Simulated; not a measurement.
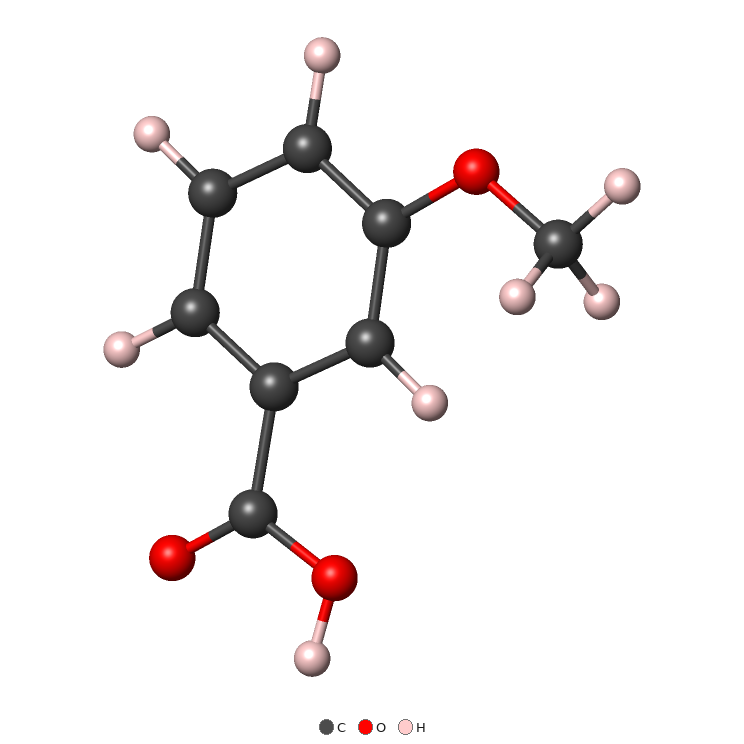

Figure made from data computed with an electronic-structure code.

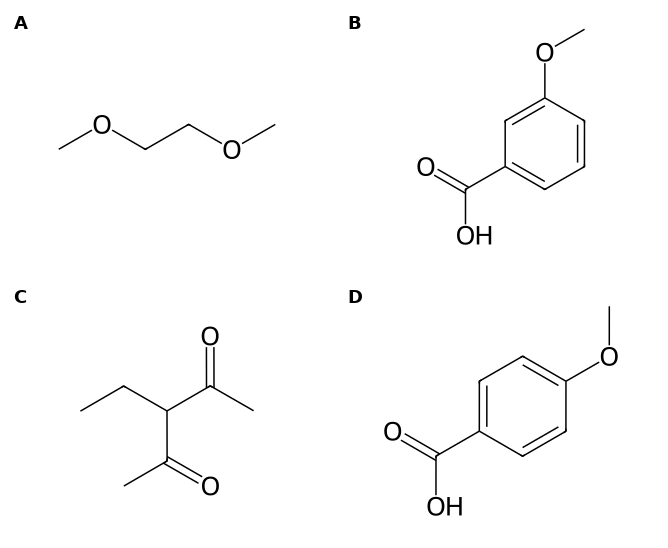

The first picture shows one of the molecules drawn in the second. Which?

B, `COc1cccc(C(=O)O)c1`.

Cost: 4 timed runs behind this took 5.5 to 36 s of wall time each, on one NVIDIA H100 GPU, with 2 to 5 threads of AMD EPYC 7R13. Shared hosts and GPUs; development build.
